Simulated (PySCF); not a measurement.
C$_{3}$H$_{6}$FSi$_{2}$ (doublet)

```xyz
12

C    -1.7750    2.6965   -0.7358
C    -1.5848    1.5606   -0.3983
Si   -1.4989   -0.2053    0.1992
C     0.2274   -0.7695   -0.4439
F     0.3058   -2.1479   -0.2018
Si    1.7800    0.0610    0.3279
H    -2.5638   -1.0020   -0.4160
H    -1.5469   -0.2504    1.6624
H     0.2586   -0.6754   -1.5350
H     1.7191   -0.1461    1.7743
H     2.9598   -0.5975   -0.2314
H     1.7200    1.4753   -0.0276
```

Geometry: GFN2-xTB.

Theory: UKS B3LYP, pcH-1 on C F H Si, non-relativistic, mean-field spin-orbit, GIAO in PySCF.

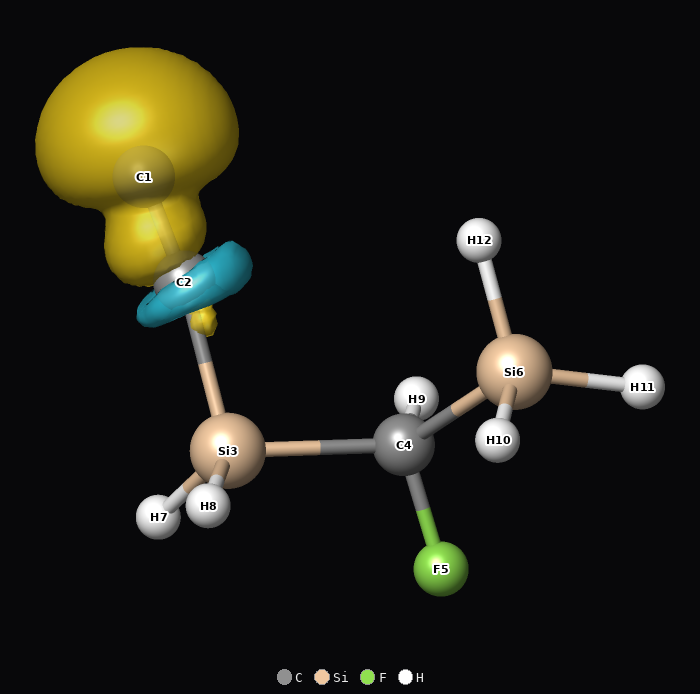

Figure 1. Isosurfaces of the spin density (α minus β) at +0.04 (yellow) and −0.04 e/Å³ (cyan), seen at a tilt.

> Which atoms carry the spin?

The unpaired spin (1 electron) lies mostly on C1 (about 1.0), in electrons by Hirshfeld's partition.

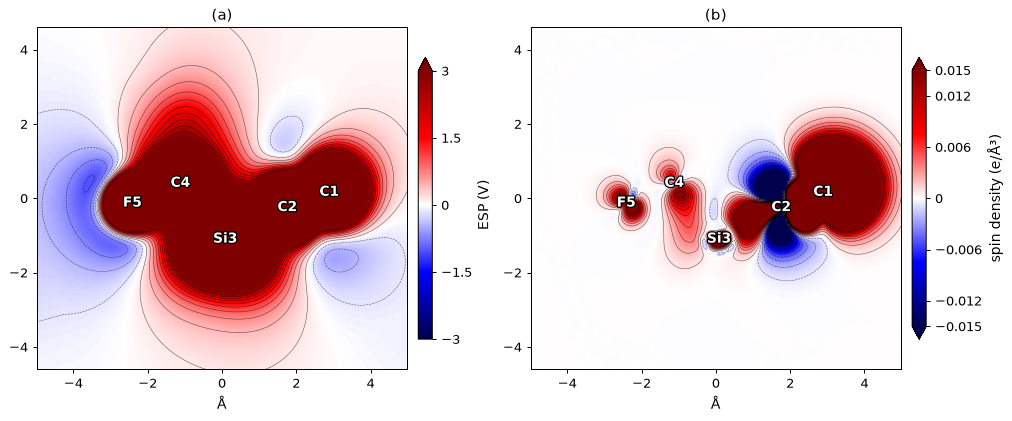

Figure 2. (a) molecular electrostatic potential; (b) spin density (α minus β) on the plane of atoms C2, Si3 and C4.

> Interpret the plot.

- Atoms in the plane: C, Si and F.
- In this plane, outside the dense part of the molecule, the potential is most negative (−1.0 V) near F5.

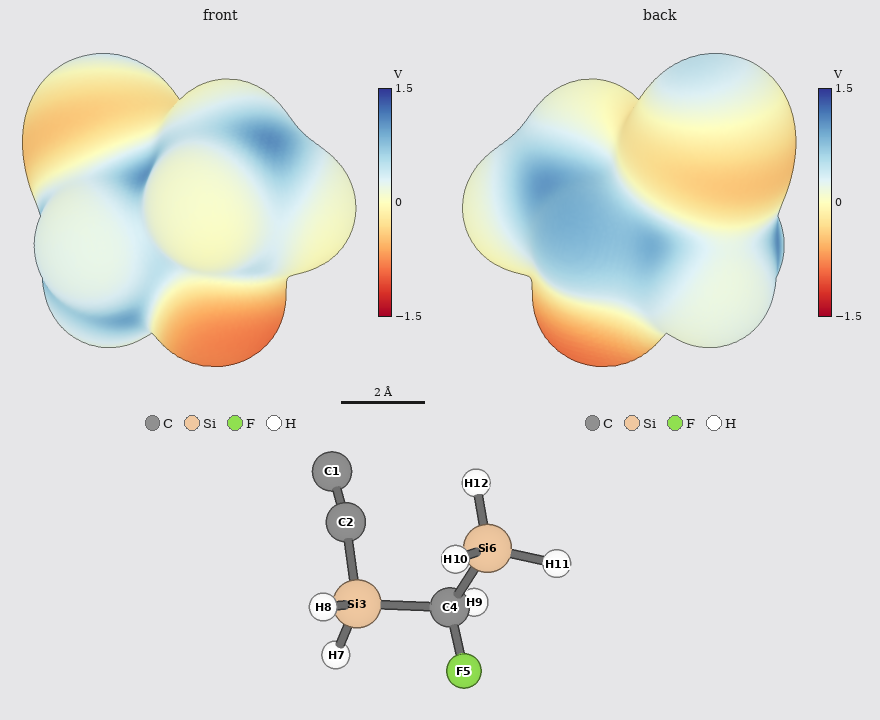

Figure 3. The molecular electrostatic potential painted on the density surface at 0.001 e/bohr³, seen from the front and from behind; red is negative and blue positive. The bare structure is drawn below in the same view.

> Where is the surface potential most negative and most positive?

The most negative region (about −0.8 V) lies over F5, the most positive (about +1.0 V) over Si3 and Si6.

Time and hardware: the PySCF run behind this (12 atoms in its input) took 64 s of wall time on one thread of Arm Neoverse V1, with a peak memory of 0.79 GiB. The host was shared with other jobs, which can slow a run.
